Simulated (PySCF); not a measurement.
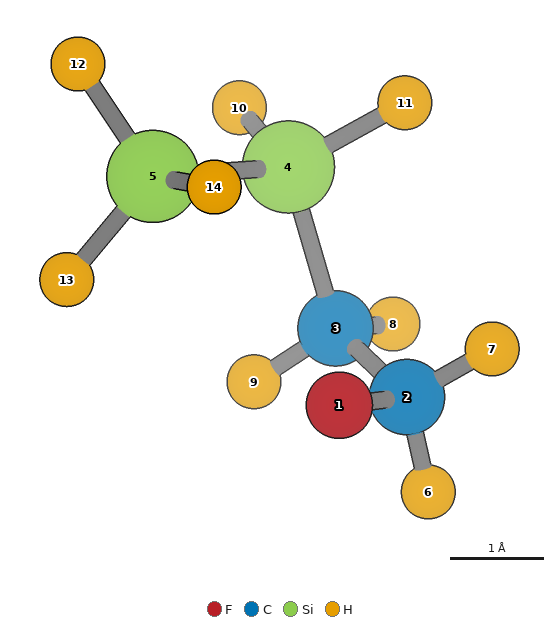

Fig. 1: The structure (ball-and-stick view, seen at a tilt; atoms are numbered from 1 in the order of the input). Bond lengths as drawn: C–C 1.51 Å, C–F 1.38 Å, C–H 1.09 to 1.10 Å, C–Si 1.92 Å, H–Si 1.46 to 1.47 Å and Si–Si 2.31 Å.

# NMR shielding calculation, with input and output: C$_{2}$H$_{9}$FSi$_{2}$

- system: C$_{2}$H$_{9}$FSi$_{2}$, SMILES FCC[SiH2][SiH3]
- method: GIAO PBE0/pcSseg-1 NMR shielding, non-relativistic, gas phase (PySCF 2.14.0)

The geometry comes from this level: GFN2-xTB. Figures and captions count atoms from 1; the log counts them from 0 in places.

## What the program printed
```
coarse grid: 12088 points
cycle   1  E = -759.8854902319  dE =  1.083e-01  |g| = 4.723e-01  |ddm| = 3.115e+00
cycle   2  E = -759.8637207799  dE =  2.177e-02  |g| = 6.219e-01  |ddm| = 7.740e-01
cycle   3  E = -759.9260255445  dE = -6.230e-02  |g| = 4.802e-02  |ddm| = 4.518e-01
cycle   4  E = -759.9262941438  dE = -2.686e-04  |g| = 2.443e-02  |ddm| = 4.372e-02
cycle   5  E = -759.9264280074  dE = -1.339e-04  |g| = 4.361e-03  |ddm| = 2.292e-02
cycle   6  E = -759.9264325320  dE = -4.525e-06  |g| = 8.114e-04  |ddm| = 4.992e-03
final grid: 106224 points
cycle   7  E = -759.9608990101  dE = -2.228e-05  |g| = 6.684e-03  |ddm| = 1.811e-02
cycle   8  E = -759.9608919353  dE =  7.075e-06  |g| = 8.948e-03  |ddm| = 1.164e-02
cycle   9  E = -759.9609091891  dE = -1.725e-05  |g| = 7.597e-04  |ddm| = 6.452e-03
cycle  10  E = -759.9609092756  dE = -8.650e-08  |g| = 2.050e-04  |ddm| = 7.659e-04
cycle  11  E = -759.9609092824  dE = -6.762e-09  |g| = 3.960e-05  |ddm| = 1.792e-04
cycle  12  E = -759.9609092827  dE = -3.326e-10  |g| = 1.318e-05  |ddm| = 4.790e-05
```

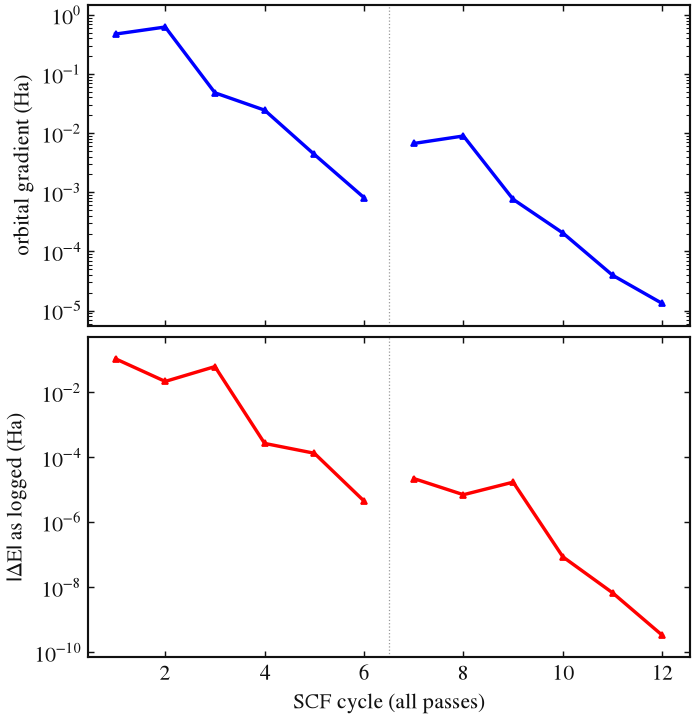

Fig. 2: Convergence of the self-consistent field: orbital gradient and size of the energy change against the SCF cycle. The dotted line marks the change from a coarse to the final integration grid. The first 6 cycles use a coarse grid, the final grid takes over at cycle 7, and the field converges after 12 cycles in all.

```
converged SCF energy = -759.9609092827

GIAO shielding tensors (ppm)
atom      isotropic    diamagn.    paramagn.     s11        s22        s33       span
  0 F      409.900     476.548     -66.649    378.365    398.405    452.928     74.563
  1 C      100.205     240.454    -140.249     60.517     84.698    155.400     94.883
  2 C      170.015     253.807     -83.792    152.778    173.781    183.485     30.707
  3 Si     426.703     880.709    -454.007    401.081    417.006    462.021     60.941
  4 Si     463.242     879.843    -416.601    453.401    459.989    476.337     22.936
  5 H       26.467      27.656      -1.190     21.446     26.509     31.445      9.999
  6 H       27.070      29.229      -2.159     22.841     26.755     31.616      8.775
  7 H       30.736      30.521       0.215     25.945     28.304     37.957     12.012
  8 H       30.327      31.772      -1.445     26.899     28.182     35.900      9.001
  9 H       27.747      29.424      -1.677     24.162     25.694     33.385      9.223
 10 H       27.834      29.717      -1.883     24.546     25.720     33.236      8.691
 11 H       28.309      28.544      -0.235     24.709     25.729     34.488      9.779
 12 H       28.281      29.335      -1.055     24.823     26.763     33.256      8.433
 13 H       28.213      29.091      -0.878     24.818     26.512     33.307      8.489
```

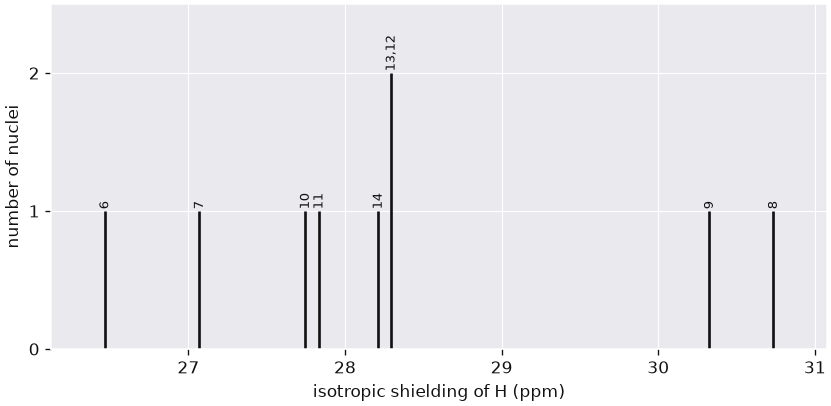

Fig. 3: Isotropic shieldings of the hydrogen nuclei in this fixed geometry, labelled by atom number; shielding grows to the right, so chemical shift grows to the left. The least shielded is H6 (26.5 ppm), the most shielded H8 (30.7 ppm).

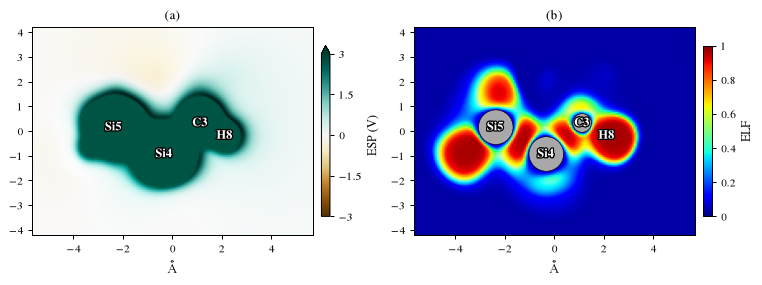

Fig. 4: (a) electrostatic potential; (b) ELF on the plane of atoms C3, Si4 and Si5. Grey discs, where drawn, cover atomic cores. The section cuts through C, Si and H sites.

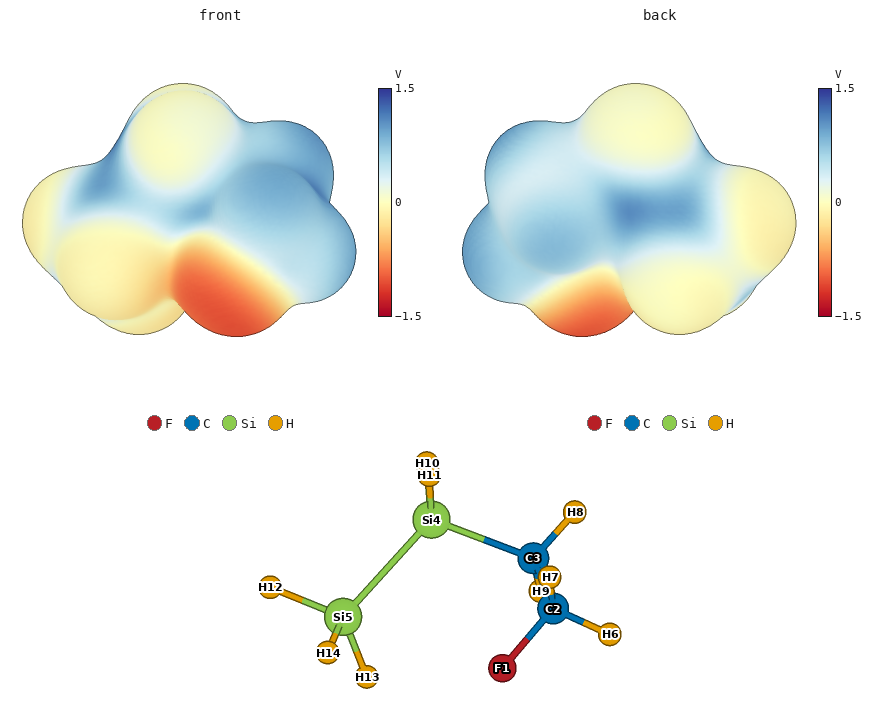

Fig. 5: The electrostatic potential painted on the density surface at 0.002 e/bohr³, seen at a tilt and from behind; the colour scale runs from red (negative) to blue (positive). The bare structure is drawn below in the same view. A positive charge is drawn to the negative regions and a negative charge to the positive ones.

The run was set up as follows.

## Input file
```
{"job": {"kind": "nmr", "xc": "PBE0", "basis": "pcSseg-1"}, "charge": 0, "multiplicity": 1}
F     -0.763265     1.755759    -0.161551
C     -1.692586     0.743972    -0.292806
C     -1.026478    -0.534766    -0.755123
Si     0.371356    -1.088869     0.433269
Si     2.100976     0.445561     0.464189
H     -2.441779     1.109881    -1.004645
H     -2.153632     0.621046     0.692779
H     -1.799055    -1.298579    -0.836209
H     -0.624652    -0.379598    -1.757524
H      0.742107    -2.431820    -0.039548
H     -0.287061    -1.302549     1.732922
H      3.350441    -0.214618     0.862877
H      2.340216     1.031449    -0.857338
H      1.882732     1.542658     1.406937
```

The first line tells a small driver script what to run in PySCF; the rest is the geometry in Å.

Launch command:
```bash
OMP_NUM_THREADS=1 python <driver script> task.json out
```

## Key numbers

| quantity | value |
| --- | --- |
| outcome | converged |
| total energy | −759.960909 hartree |
| HOMO | −8.35 eV |
| LUMO | 0.12 eV |
| dipole moment | 1.92 D |
| isotropic shielding, F | 409.9 ppm |
| isotropic shielding, C | 100.2 to 170.0 ppm |
| isotropic shielding, Si | 426.7 to 463.2 ppm |
| isotropic shielding, H | 26.5 to 30.7 ppm |
| hardware | 1 CPU thread, shared host |
| wall time | 21 s |
| peak memory | 0.7 GiB |

Hardware: one thread of Arm Neoverse V1. The machine was shared with other jobs.
